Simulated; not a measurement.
# Cl2GaH3: the cost of one run

Method: RKS PBE-D4/def2-SVP.

1 further run of the same task is left out (it didn't finish).

**1. The starting structure**

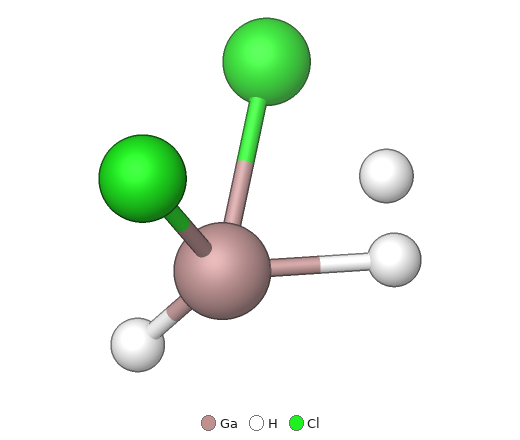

Start, viewed from a chosen angle; gallium pink, hydrogen white, chlorine green.

As a file:

```xyz
6

Ga    0.0000    0.0000    0.0000
H     0.0000    0.0000    1.9200
Cl    1.9398    0.0000   -1.1200
H    -1.3596    0.0000   -0.7850
Cl    0.5342   -2.3505    0.8009
H     0.2185   -0.9616    1.9581
```

**2. A restrained relaxation towards end A**

Springs on the bonds that form and break draw the guess towards this end; the thresholds are loose.

input.yaml reads:

```yaml
crystal:
  periodic: [false, false, false]
  atoms:
    - { symbol: Ga, position_ang: [0.0, 0.0, 0.0] }
    - { symbol: H, position_ang: [0.0, 0.0, 1.92] }
    - { symbol: Cl, position_ang: [1.9398, 0.0, -1.12] }
    - { symbol: H, position_ang: [-1.3596, 0.0, -0.785] }
    - { symbol: Cl, position_ang: [0.5342, -2.3505, 0.8009] }
    - { symbol: H, position_ang: [0.2185, -0.9616, 1.9581] }
basis:
  gaussian: { orbitals: def2-SVP }
hamiltonian:
  xc: pbe
  dispersion: d4
relax:
  f_tol: 0.15
  max_steps: 25
  restrain:
    - { distance: [0, 4], at: 3.44, k: 30.0 }
    - { distance: [5, 1], at: 1.86, k: 30.0 }
    - { distance: [0, 1], at: 1.57, k: 30.0 }
    - { distance: [5, 4], at: 1.37, k: 30.0 }
```

The run is started by

```sh
$ dft run input.yaml --threads 1 --pin off --max-ram 2048MiB --backend cpu --events-out ev --progress --plain --runs-dir out
```

**Question.** How long does this run take on 1 thread of Arm Neoverse V1, shared host, and how much memory does it need?

About 16 s, with a peak of 0.12 GiB.
